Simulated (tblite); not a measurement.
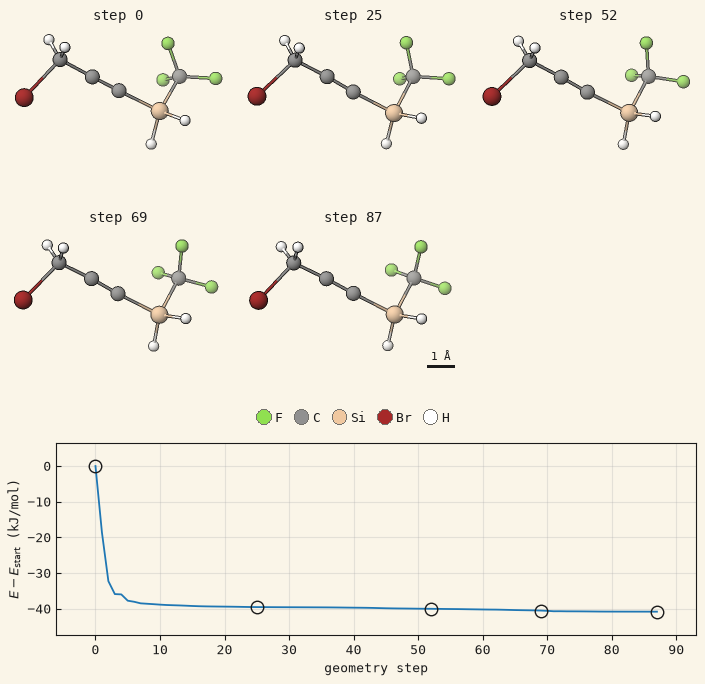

Frames of a relaxation of C$_{4}$H$_{4}$BrF$_{3}$Si, marked on the history of the run. Style: ball-and-stick. Shown at a tilt.

Level of theory: tblite 0.8.0, GFN2-xTB geometry optimisation, gas phase. 

Question: Describe the path.

Answer: Over 87 geometry steps the energy falls by 40.8 kJ/mol. An F atom moves most after the best rigid fit: 0.70 Å. By element the largest moves are F 0.70 Å, H 0.26 Å, Br 0.22 Å, C 0.14 Å, Si 0.12 Å. Near-neighbour distances that change, for instance: C–Si 1.885 → 1.953 Å, C–F 1.394 → 1.349 Å, C–C 1.470 → 1.433 Å, C–H 1.126 → 1.090 Å. Bond angles that change, for instance: H–Si–H 107.2° → 116.3°, F–C–Si 105.8° → 112.9°, F–C–F 112.5° → 106.0°. Among other motions, groups turn about C–Si by about 30°. Cost: 1.1 s on 1 thread of Arm Neoverse N1 (shared host). From step 0 to 25: an F atom moves most (0.14 Å), energy −39.5 kJ/mol. From step 25 to 52: an F atom moves most (0.22 Å), energy −0.48 kJ/mol. From step 52 to 69: F atoms move most (0.24 Å), energy −0.49 kJ/mol. From step 69 to 87: F atoms move most (0.16 Å), energy −0.31 kJ/mol.

```csv
step,"E − E(0), kJ/mol"
0,0.00
1,-18.59
2,-32.26
3,-35.88
4,-35.97
5,-37.73
6,-38.04
7,-38.47
8,-38.59
9,-38.71
10,-38.84
14,-39.13
18,-39.35
22,-39.44
26,-39.53
30,-39.57
34,-39.59
38,-39.65
42,-39.72
46,-39.89
51,-39.99
55,-40.07
59,-40.16
63,-40.27
67,-40.42
71,-40.69
75,-40.73
79,-40.79
83,-40.80
87,-40.81
```
